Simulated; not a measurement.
# Dielectric response of CaF2 (111) films, part 3 of 6

How well do thin fluorite CaF2 (111) films screen a perpendicular field?

Plane-wave DFT, PBE, built-in PAW (the session's first sound run).

So far, equivalent conductor thickness p/(ε₀AE) (Å): step 6 (response with the atoms held, 6 atoms, units 2) 3.75; step 9 (ions relaxed) 6.29.

### 10. Relaxation, 9 atoms, units 3

This step: plane-wave DFT, PBE, built-in PAW.

System of this step: CaF2 (111), 3 units. The cell holds 9 atoms: 6 F and 3 Ca. Cell: a = 3.861 Å, b = 3.861 Å, c = 25.881 Å, α = 90.0°, β = 90.0°, γ = 120.0°. It derives from CaF2 (fluorite CaF2). Vacuum lies along c.

The next thickness, treated alike, so that differences show the interior and the faces cancel.

File input.yaml:

```yaml
crystal:
  lattice:
    - [3.86080303, 0.0, 0.0]
    - [-1.93040151, 3.3435535, 0.0]
    - [0.0, 0.0, 25.8808311744]
  atoms:
    - { symbol: F, position: [0.66666667, 0.33333333, 0.3477477187] }
    - { symbol: Ca, position: [0.33333333, 0.66666667, 0.378198175] }
    - { symbol: F, position: [0.0, 0.0, 0.4086486312] }
    - { symbol: F, position: [0.33333333, 0.66666667, 0.4695495437] }
    - { symbol: Ca, position: [0.0, 0.0, 0.5] }
    - { symbol: F, position: [0.66666667, 0.33333333, 0.5304504563] }
    - { symbol: F, position: [0.0, 0.0, 0.5913513688] }
    - { symbol: Ca, position: [0.66666667, 0.33333333, 0.621801825] }
    - { symbol: F, position: [0.33333333, 0.66666667, 0.6522522813] }
kpoints:
  mp_grid: { grid: [12, 12, 1] }
hamiltonian:
  xc: pbe
scf:
  occupations: { method: fixed }
  convergence: { dr2_threshold: 1.0e-09 }
efield:
  axis: 3
  dipole_correction: true
  ramp_position: 0.97
  ramp_width: 0.06
relax:
  f_tol: 0.003
  max_steps: 100
output:
  write_potential: true
  write_density: true
  volumetric_format: npy
```

On the command line:

```console
dft run input.yaml --threads 4 --pin off --max-ram 16384MiB --backend cpu --events-out ev --progress --plain --runs-dir out
```

Numbers of over 12 decimals in the logs are rounded to 6 here.

Output:

```text
[...]
Crystal: 9 atoms, lattice volume = 334.091 Å³
Basis set: ecut = 420 eV, 6591 PW (Γ), exchange–correlation on 54×54×360 points (8 copies of the dense FFT grid, shifted against one another)
Bands: 45, of which v1, the nominal top of the filled ones, is band 36 counted from 1 (35 counted from 0)
Symmetry: 6 space group operations
[...]
- { symbol: F, position: [0.333333, 0.666667, 0.468559] }
    - { symbol: Ca, position: [0, 0, 0.500000] }
    - { symbol: F, position: [0.666667, 0.333333, 0.531441] }
    - { symbol: F, position: [2.1463535278826508e-19, 2.1463535278823769e-19, 0.592217] }
    - { symbol: Ca, position: [0.666667, 0.333333, 0.623598] }
    - { symbol: F, position: [0.333333, 0.666667, 0.655618] }
[key lines of the parts left out:]
SCF converged after 6 iterations
Free energy (F): -10318.865905 eV
Fermi energy:    -3.904251 eV
Dipole field:    D = 0.000000 V/Å  (p = 0.000000 e·Å, saw-weighted, corrected)
Work function:   Φ+ = 8.1340 eV   Φ− = 8.1340 eV
```

It took 26 s on 4 threads of Arm Neoverse V1, shared host; peak memory 0.73 GiB; 1.7 min of CPU time.

Step by step:

| step | energy less that of the first step (eV) | largest force component (eV/Å) |
| --- | --- | --- |
| 1 | 0.0000 | 0.1692 |
| 2 | -0.0127 | 0.0634 |
| 3 | -0.0143 | 0.0195 |
| 4 | -0.0145 | 0.0080 |
| 5 | -0.0145 | 0.0011 |

Forces are held to the 6 operations that the run works with; a distortion that breaks them can't arise in this run.

The atoms that moved most (Å):

| atom | dx | dy | dz | length |
| --- | --- | --- | --- | --- |
| F1 | 0.000 | 0.000 | -0.087 | 0.087 |
| F9 | 0.000 | 0.000 | 0.087 | 0.087 |
| Ca8 | 0.000 | 0.000 | 0.046 | 0.046 |
| Ca2 | 0.000 | 0.000 | -0.046 | 0.046 |
| F4 | 0.000 | 0.000 | -0.026 | 0.026 |
| F6 | 0.000 | 0.000 | 0.026 | 0.026 |
| F7 | 0.000 | 0.000 | 0.022 | 0.022 |
| F3 | 0.000 | 0.000 | -0.022 | 0.022 |

The relaxation took 5 steps and lowered the energy by 0.014 eV; the largest force on the free atoms ends at 0.0011 eV/Å.

The gap is 6.70 eV, with the valence edge 8.13 eV and the conduction edge 1.43 eV under the upper vacuum level.

### 11. Single point on the relaxed film, 9 atoms, units 3

The next thickness, treated alike, so that differences show the interior and the faces cancel.

input.yaml, the sections that differ from step 10:

```yaml
crystal:
  lattice:
    - [3.8608030283, -2.9e-09, 0.0]
    - [-1.9304015116, 3.3435535029, 0.0]
    - [0.0, 0.0, 25.8808311744]
  atoms:
    - { symbol: F, position: [0.6666666667, 0.3333333333, 0.3443817084] }
    - { symbol: Ca, position: [0.3333333333, 0.6666666667, 0.3764016362] }
    - { symbol: F, position: [0.0, 0.0, 0.4077834409] }
    - { symbol: F, position: [0.3333333333, 0.6666666667, 0.4685588816] }
    - { symbol: Ca, position: [0.0, 0.0, 0.5] }
    - { symbol: F, position: [0.6666666667, 0.3333333333, 0.5314411181] }
    - { symbol: F, position: [0.0, 0.0, 0.5922165592] }
    - { symbol: Ca, position: [0.6666666667, 0.3333333333, 0.6235983641] }
    - { symbol: F, position: [0.3333333333, 0.6666666667, 0.6556182915] }
output:
  eigenvalues: true
  write_potential: true
  write_density: true
  volumetric_format: npy
  elf: true
# kpoints, hamiltonian, scf, efield: as in step 10
# relax: removed
```

Output:

```text
[...]
Crystal: 9 atoms, lattice volume = 334.091 Å³
Basis set: ecut = 420 eV, 6591 PW (Γ)
Bands: 45, of which v1, the nominal top of the filled ones, is band 36 counted from 1 (35 counted from 0)
Symmetry: 6 space group operations
k-points: 19 of 144 (time reversal used)
[...]
k-point 1: bands = [... 32 lower, -4.1794, -4.1328, -4.1296, -4.1255, 2.9194, 3.0831, 4.1254, 4.5061, ... 5 higher]
  k-point 2: bands = [... 32 lower, -4.1462, -4.1382, -4.1163, -4.0933, 3.2502, 3.3663, 4.3968, 4.7038, ... 5 higher]
  k-point 18: bands = [... 32 lower, -4.1660, -4.1471, -3.9792, -3.9792, 4.4930, 4.4930, 4.8536, 4.8817, ... 5 higher]
[key lines of the parts left out:]
SCF converged after 8 iterations
Free energy (F): -10318.866396 eV
Fermi energy:    -3.904249 eV
Dipole field:    D = 0.000000 V/Å  (p = 0.000000 e·Å, saw-weighted, corrected)
Work function:   Φ+ = 8.1339 eV   Φ− = 8.1339 eV
```

Wall time 9.4 s (4 threads); peak memory 0.79 GiB.

The gap is 6.70 eV, with the valence edge 8.13 eV and the conduction edge 1.43 eV under the upper vacuum level.

### 12. Single point, 9 atoms, units 3, field 0.05 V/Å

input.yaml, as its differences from that of step 11:

```diff
@@ -21,3 +21,3 @@
   occupations: { method: fixed }
-  convergence: { dr2_threshold: 1.0e-09 }
+  convergence: { dr2_threshold: 1.0e-10 }
 efield:
@@ -27,4 +27,4 @@
   ramp_width: 0.06
+  amplitude: 0.05
 output:
-  eigenvalues: true
   write_potential: true
@@ -32,2 +32 @@
   volumetric_format: npy
-  elf: true
```

Output:

```text
[...]
Crystal: 9 atoms, lattice volume = 334.091 Å³
Basis set: ecut = 420 eV, 6591 PW (Γ)
Bands: 45, of which v1, the nominal top of the filled ones, is band 36 counted from 1 (35 counted from 0)
Symmetry: 6 space group operations
k-points: 19 of 144 (time reversal used)
[...]
k-point 0: bands = [... 32 lower, -4.2200, -4.1203, -4.0689, -4.0689, 2.7329, 3.0392, 3.9752, 4.3313, ... 5 higher]
  k-point 1: bands = [... 32 lower, -4.2289, -4.0987, -4.0776, -4.0749, 2.8487, 3.1468, 4.0790, 4.4125, ... 5 higher]
  k-point 2: bands = [... 32 lower, -4.1910, -4.1036, -4.0981, -4.0300, 3.1628, 3.4477, 4.3635, 4.6038, ... 5 higher]
  k-point 18: bands = [... 32 lower, -4.1299, -4.1050, -4.0462, -3.9034, 4.4598, 4.5226, 4.7881, 4.9468, ... 5 higher]
[key lines of the parts left out:]
SCF converged after 12 iterations
Free energy (F): -10318.866891 eV
Fermi energy:    -3.855240 eV
Dipole field:    D = 0.010715 V/Å  (p = 0.019783 e·Å, saw-weighted, corrected)
```

Run time: 11 s. Hardware: 4 threads; peak memory 0.77 GiB.

The dipole is 0.0198 e·Å, and the gap on the mesh 6.588 eV.

### 13. Atoms held, 9 atoms, units 3, field -0.05 V/Å

input.yaml, as its differences from that of step 12:

```diff
@@ -27,3 +27,3 @@
   ramp_width: 0.06
-  amplitude: 0.05
+  amplitude: -0.05
 output:
```

Output:

```text
[...]
Crystal: 9 atoms, lattice volume = 334.091 Å³
Basis set: ecut = 420 eV, 6591 PW (Γ)
Bands: 45, of which v1, the nominal top of the filled ones, is band 36 counted from 1 (35 counted from 0)
Symmetry: 6 space group operations
k-points: 19 of 144 (time reversal used)
[...]
k-point 0: bands = [... 32 lower, -4.2200, -4.1203, -4.0689, -4.0689, 2.7329, 3.0392, 3.9752, 4.3313, ... 5 higher]
  k-point 1: bands = [... 32 lower, -4.2289, -4.0987, -4.0776, -4.0749, 2.8487, 3.1468, 4.0790, 4.4125, ... 5 higher]
  k-point 2: bands = [... 32 lower, -4.1910, -4.1036, -4.0981, -4.0300, 3.1628, 3.4477, 4.3635, 4.6038, ... 5 higher]
  k-point 18: bands = [... 32 lower, -4.1299, -4.1050, -4.0462, -3.9034, 4.4598, 4.5226, 4.7881, 4.9468, ... 5 higher]
[key lines of the parts left out:]
SCF converged after 12 iterations
Free energy (F): -10318.866891 eV
Fermi energy:    -3.855240 eV
Dipole field:    D = -0.010715 V/Å  (p = -0.019783 e·Å, saw-weighted, corrected)
```

Elapsed: 11 s, on 4 threads; peak memory 0.77 GiB.

The dipole is -0.0198 e·Å, and the gap on the mesh 6.588 eV.

### 14. Response with the atoms held, 9 atoms, units 3

This step: plane-wave DFT, PBE, built-in PAW; response to a field along the normal, atoms held.

Local field over the applied field, running mean. From the potentials at -0.05 and 0.05 V/Å; running mean over 3.152 Å, taken twice. The local field over applied field by z:

| z (Å) | local field over applied field |
| --- | --- |
| 5 | 0.993 |
| 6 | 0.959 |
| 7 | 0.867 |
| 8 | 0.723 |
| 9 | 0.575 |
| 10 | 0.479 |
| 11 | 0.442 |
| 12 | 0.437 |
| 13 | 0.438 |
| 14 | 0.437 |
| 15 | 0.444 |
| 16 | 0.487 |
| 17 | 0.591 |
| 18 | 0.742 |
| 19 | 0.881 |
| 20 | 0.965 |
| 21 | 0.995 |

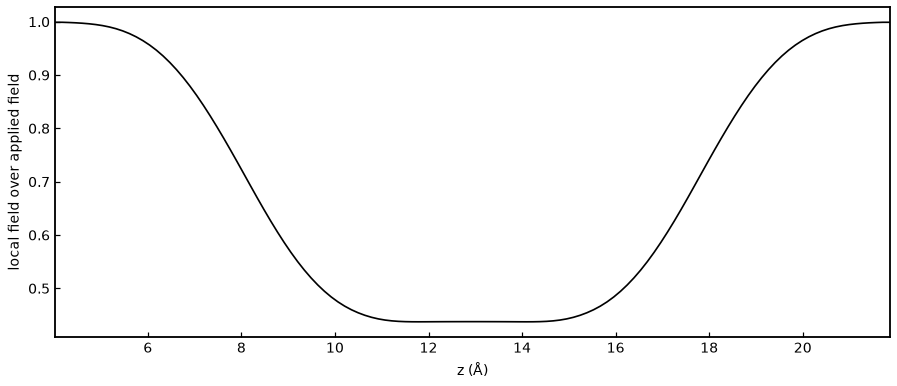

Local field over applied field against z.

The induced dipole is that of a conductor 5.55 Å thick.

### 15. Relaxation, 12 atoms, units 4

This step: plane-wave DFT, PBE, built-in PAW.

System of this step: CaF2 (111), 4 units. The cell holds 12 atoms: 8 F and 4 Ca. Cell: a = 3.861 Å, b = 3.861 Å, c = 29.033 Å, α = 90.0°, β = 90.0°, γ = 120.0°. It derives from CaF2 (fluorite CaF2). Vacuum lies along c.

The next thickness, treated alike, so that differences show the interior and the faces cancel.

File input.yaml:

```yaml
crystal:
  lattice:
    - [3.86080303, 0.0, 0.0]
    - [-1.93040151, 3.3435535, 0.0]
    - [0.0, 0.0, 29.0331636442]
  atoms:
    - { symbol: F, position: [0.66666667, 0.33333333, 0.3099903307] }
    - { symbol: Ca, position: [0.33333333, 0.66666667, 0.3371345692] }
    - { symbol: F, position: [0.0, 0.0, 0.3642788077] }
    - { symbol: F, position: [0.33333333, 0.66666667, 0.4185672846] }
    - { symbol: Ca, position: [0.0, 0.0, 0.4457115231] }
    - { symbol: F, position: [0.66666667, 0.33333333, 0.4728557615] }
    - { symbol: F, position: [0.0, 0.0, 0.5271442385] }
    - { symbol: Ca, position: [0.66666667, 0.33333333, 0.5542884769] }
    - { symbol: F, position: [0.33333333, 0.66666667, 0.5814327154] }
    - { symbol: F, position: [0.66666667, 0.33333333, 0.6357211923] }
    - { symbol: Ca, position: [0.33333333, 0.66666667, 0.6628654308] }
    - { symbol: F, position: [0.0, 0.0, 0.6900096693] }
kpoints:
  mp_grid: { grid: [12, 12, 1] }
hamiltonian:
  xc: pbe
scf:
  occupations: { method: fixed }
  convergence: { dr2_threshold: 1.0e-09 }
efield:
  axis: 3
  dipole_correction: true
  ramp_position: 0.97
  ramp_width: 0.06
relax:
  f_tol: 0.003
  max_steps: 100
output:
  write_potential: true
  write_density: true
  volumetric_format: npy
```

Output:

```text
[...]
Crystal: 12 atoms, lattice volume = 374.783 Å³
Basis set: ecut = 420 eV, 7381 PW (Γ), exchange–correlation on 54×54×400 points (8 copies of the dense FFT grid, shifted against one another)
Bands: 60, of which v1, the nominal top of the filled ones, is band 48 counted from 1 (47 counted from 0)
Symmetry: 6 space group operations
[...]
- { symbol: Ca, position: [0, 0, 0.444640] }
    - { symbol: F, position: [0.666667, 0.333333, 0.472508] }
    - { symbol: F, position: [0, 0, 0.527492] }
    - { symbol: Ca, position: [0.666667, 0.333333, 0.555360] }
    - { symbol: F, position: [0.333333, 0.666667, 0.583392] }
    - { symbol: F, position: [0.666667, 0.333333, 0.637519] }
    - { symbol: Ca, position: [0.333333, 0.666667, 0.665510] }
    - { symbol: F, position: [0, 0, 0.694049] }
[key lines of the parts left out:]
SCF converged after 5 iterations
Free energy (F): -13758.674238 eV
Fermi energy:    -3.113220 eV
Dipole field:    D = 0.000000 V/Å  (p = 0.000000 e·Å, saw-weighted, corrected)
Work function:   Φ+ = 8.1432 eV   Φ− = 8.1432 eV
```

The job ended after 45 s (4 threads; peak memory 0.9 GiB; 2.9 min of CPU time).

Relaxation path:

| step | energy less that of the first step (eV) | largest force component (eV/Å) |
| --- | --- | --- |
| 1 | 0.0000 | 0.1692 |
| 2 | -0.0174 | 0.0653 |
| 3 | -0.0197 | 0.0282 |
| 4 | -0.0201 | 0.0046 |
| 5 | -0.0201 | 0.0009 |

The run keeps the 6 symmetry operations that it works with, so distortions that break them were not tested.

The atoms that moved most (Å):

| atom | dx | dy | dz | length |
| --- | --- | --- | --- | --- |
| F1 | 0.000 | 0.000 | -0.117 | 0.117 |
| F12 | 0.000 | 0.000 | 0.117 | 0.117 |
| Ca11 | 0.000 | 0.000 | 0.077 | 0.077 |
| Ca2 | 0.000 | 0.000 | -0.077 | 0.077 |
| F4 | 0.000 | 0.000 | -0.057 | 0.057 |
| F9 | 0.000 | 0.000 | 0.057 | 0.057 |
| F3 | 0.000 | 0.000 | -0.052 | 0.052 |
| F10 | 0.000 | 0.000 | 0.052 | 0.052 |

Final coordinates:

```cif
data_structure
_symmetry_space_group_name_H-M 'P 1'
_symmetry_Int_Tables_number 1
_cell_length_a 3.8608
_cell_length_b 3.8608
_cell_length_c 29.0332
_cell_angle_alpha 90.000
_cell_angle_beta 90.000
_cell_angle_gamma 120.000
_cell_volume 374.78
loop_
_atom_site_label
_atom_site_type_symbol
_atom_site_fract_x
_atom_site_fract_y
_atom_site_fract_z
_atom_site_occupancy
F1 F 0.66667 0.33333 0.30595 1
Ca2 Ca 0.33333 0.66667 0.33449 1
F3 F 0.00000 0.00000 0.36248 1
F4 F 0.33333 0.66667 0.41661 1
Ca5 Ca 0.00000 0.00000 0.44464 1
F6 F 0.66667 0.33333 0.47251 1
F7 F 0.00000 0.00000 0.52749 1
Ca8 Ca 0.66667 0.33333 0.55536 1
F9 F 0.33333 0.66667 0.58339 1
F10 F 0.66667 0.33333 0.63752 1
Ca11 Ca 0.33333 0.66667 0.66551 1
F12 F 0.00000 0.00000 0.69405 1
```

The relaxation took 5 steps and lowered the energy by 0.020 eV; the largest force on the free atoms ends at 8.6e-4 eV/Å.

The gap is 6.74 eV, with the valence edge 8.14 eV and the conduction edge 1.40 eV under the upper vacuum level.

### 16. Single point on the relaxed film, 12 atoms, units 4

The next thickness, treated alike, so that differences show the interior and the faces cancel.

File input.yaml:

```yaml
crystal:
  lattice:
    - [3.8608030283, -2.9e-09, 0.0]
    - [-1.9304015116, 3.3435535029, 0.0]
    - [0.0, 0.0, 29.0331636442]
  atoms:
    - { symbol: F, position: [0.6666666667, 0.3333333333, 0.3059510941] }
    - { symbol: Ca, position: [0.3333333333, 0.6666666667, 0.3344904709] }
    - { symbol: F, position: [0.0, 0.0, 0.3624809066] }
    - { symbol: F, position: [0.3333333333, 0.6666666667, 0.4166082631] }
    - { symbol: Ca, position: [0.0, 0.0, 0.4446399191] }
    - { symbol: F, position: [0.6666666667, 0.3333333333, 0.4725080381] }
    - { symbol: F, position: [0.0, 0.0, 0.5274919711] }
    - { symbol: Ca, position: [0.6666666667, 0.3333333333, 0.5553600819] }
    - { symbol: F, position: [0.3333333333, 0.6666666667, 0.5833917325] }
    - { symbol: F, position: [0.6666666667, 0.3333333333, 0.6375190896] }
    - { symbol: Ca, position: [0.3333333333, 0.6666666667, 0.6655095295] }
    - { symbol: F, position: [0.0, 0.0, 0.6940489036] }
kpoints:
  mp_grid: { grid: [12, 12, 1] }
hamiltonian:
  xc: pbe
scf:
  occupations: { method: fixed }
  convergence: { dr2_threshold: 1.0e-09 }
efield:
  axis: 3
  dipole_correction: true
  ramp_position: 0.97
  ramp_width: 0.06
output:
  eigenvalues: true
  write_potential: true
  write_density: true
  volumetric_format: npy
```

Output:

```text
[...]
Crystal: 12 atoms, lattice volume = 374.783 Å³
Basis set: ecut = 420 eV, 7381 PW (Γ)
Bands: 60, of which v1, the nominal top of the filled ones, is band 48 counted from 1 (47 counted from 0)
Symmetry: 6 space group operations
k-points: 19 of 144 (time reversal used)
[...]
k-point 1: bands = [... 44 lower, -3.3584, -3.3438, -3.3373, -3.3335, 3.7531, 3.8283, 4.6822, 5.2309, ... 8 higher]
  k-point 2: bands = [... 44 lower, -3.3612, -3.3581, -3.3089, -3.2998, 4.0797, 4.1269, 5.0112, 5.4498, ... 8 higher]
  k-point 18: bands = [... 44 lower, -3.3682, -3.3436, -3.1769, -3.1769, 5.2664, 5.3107, 5.3107, 5.6685, ... 8 higher]
[key lines of the parts left out:]
SCF converged after 8 iterations
Free energy (F): -13758.674913 eV
Fermi energy:    -3.113281 eV
Dipole field:    D = 0.000000 V/Å  (p = 0.000000 e·Å, saw-weighted, corrected)
Work function:   Φ+ = 8.1431 eV   Φ− = 8.1431 eV
```

Elapsed: 15 s, on 4 threads; peak memory 0.99 GiB; 58 s of CPU time.

The gap is 6.74 eV, with the valence edge 8.14 eV and the conduction edge 1.40 eV under the upper vacuum level.

### 17. Single point, 12 atoms, units 4, field 0.05 V/Å

input.yaml, as its differences from that of step 16:

```diff
@@ -24,3 +24,3 @@
   occupations: { method: fixed }
-  convergence: { dr2_threshold: 1.0e-09 }
+  convergence: { dr2_threshold: 1.0e-10 }
 efield:
@@ -30,4 +30,4 @@
   ramp_width: 0.06
+  amplitude: 0.05
 output:
-  eigenvalues: true
   write_potential: true
```

Output:

```text
[...]
Crystal: 12 atoms, lattice volume = 374.783 Å³
Basis set: ecut = 420 eV, 7381 PW (Γ)
Bands: 60, of which v1, the nominal top of the filled ones, is band 48 counted from 1 (47 counted from 0)
Symmetry: 6 space group operations
k-points: 19 of 144 (time reversal used)
[...]
k-point 0: bands = [... 44 lower, -3.4403, -3.2884, -3.2341, -3.2341, 3.5122, 3.8309, 4.5473, 4.9798, ... 8 higher]
  k-point 1: bands = [... 44 lower, -3.4465, -3.2699, -3.2430, -3.2389, 3.6255, 3.9474, 4.6663, 5.0737, ... 8 higher]
  k-point 2: bands = [... 44 lower, -3.4191, -3.2724, -3.2696, -3.1937, 3.9344, 4.2653, 4.9944, 5.3394, ... 8 higher]
  k-point 18: bands = [... 44 lower, -3.3240, -3.2741, -3.2540, -3.0662, 5.2388, 5.2638, 5.3805, 5.5552, ... 8 higher]
[key lines of the parts left out:]
SCF converged after 12 iterations
Free energy (F): -13758.675567 eV
Fermi energy:    -3.020738 eV
Dipole field:    D = 0.012640 V/Å  (p = 0.026181 e·Å, saw-weighted, corrected)
```

Wall time 17 s (4 threads); peak memory 0.97 GiB.

The dipole is 0.0262 e·Å, and the gap on the mesh 6.533 eV.

### 18. Single point, 12 atoms, units 4, field -0.05 V/Å

input.yaml, as its differences from that of step 17:

```diff
@@ -30,3 +30,3 @@
   ramp_width: 0.06
-  amplitude: 0.05
+  amplitude: -0.05
 output:
```

Output:

```text
[...]
Crystal: 12 atoms, lattice volume = 374.783 Å³
Basis set: ecut = 420 eV, 7381 PW (Γ)
Bands: 60, of which v1, the nominal top of the filled ones, is band 48 counted from 1 (47 counted from 0)
Symmetry: 6 space group operations
k-points: 19 of 144 (time reversal used)
[...]
k-point 0: bands = [... 44 lower, -3.4403, -3.2884, -3.2341, -3.2341, 3.5122, 3.8309, 4.5473, 4.9798, ... 8 higher]
  k-point 1: bands = [... 44 lower, -3.4465, -3.2699, -3.2430, -3.2389, 3.6255, 3.9474, 4.6663, 5.0737, ... 8 higher]
  k-point 2: bands = [... 44 lower, -3.4191, -3.2724, -3.2696, -3.1937, 3.9344, 4.2653, 4.9944, 5.3394, ... 8 higher]
  k-point 18: bands = [... 44 lower, -3.3240, -3.2741, -3.2540, -3.0662, 5.2388, 5.2638, 5.3805, 5.5552, ... 8 higher]
[key lines of the parts left out:]
SCF converged after 12 iterations
Free energy (F): -13758.675567 eV
Fermi energy:    -3.020738 eV
Dipole field:    D = -0.012640 V/Å  (p = -0.026181 e·Å, saw-weighted, corrected)
```

It took 17 s on 4 threads; peak memory 0.97 GiB; 68 s of CPU time.

The dipole is -0.0262 e·Å, and the gap on the mesh 6.533 eV.

### 19. Response with the atoms held, 12 atoms, units 4

This step: plane-wave DFT, PBE, built-in PAW; response to a field along the normal, atoms held.

Local field over the applied field, running mean. From the potentials at -0.05 and 0.05 V/Å; running mean over 3.152 Å, taken twice. The local field over applied field by z:

| z (Å) | local field over applied field |
| --- | --- |
| 4 | 0.995 |
| 6 | 0.957 |
| 8 | 0.718 |
| 10 | 0.477 |
| 12 | 0.438 |
| 14 | 0.442 |
| 16 | 0.440 |
| 18 | 0.440 |
| 20 | 0.567 |
| 22 | 0.859 |
| 24 | 0.992 |

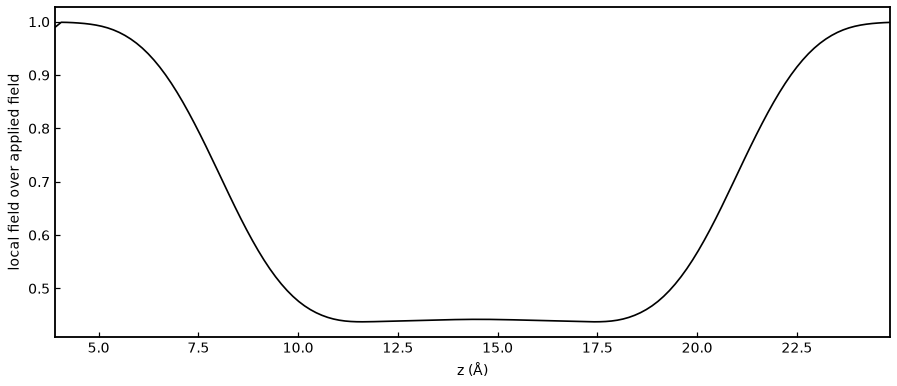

Local field over applied field, plotted against z.

The induced dipole is that of a conductor 7.34 Å thick.

(Continued in part 4 of 6.)

[Logs are printed without paths, hosts, clocks, repeated set-up lines and the standing remarks that a program may print on its own settings, such as how far it seeks lower states.]

[Hosts, paths, dates, database ids (printed as entryN), source tags and the programs' standing remarks are cut or masked in the printed files.]

[Maps of the electrostatic potential energy from the program leave out the sawtooth potential of an applied field or a dipole correction, so their vacuum need not be flat; planar profiles and work functions include it.]
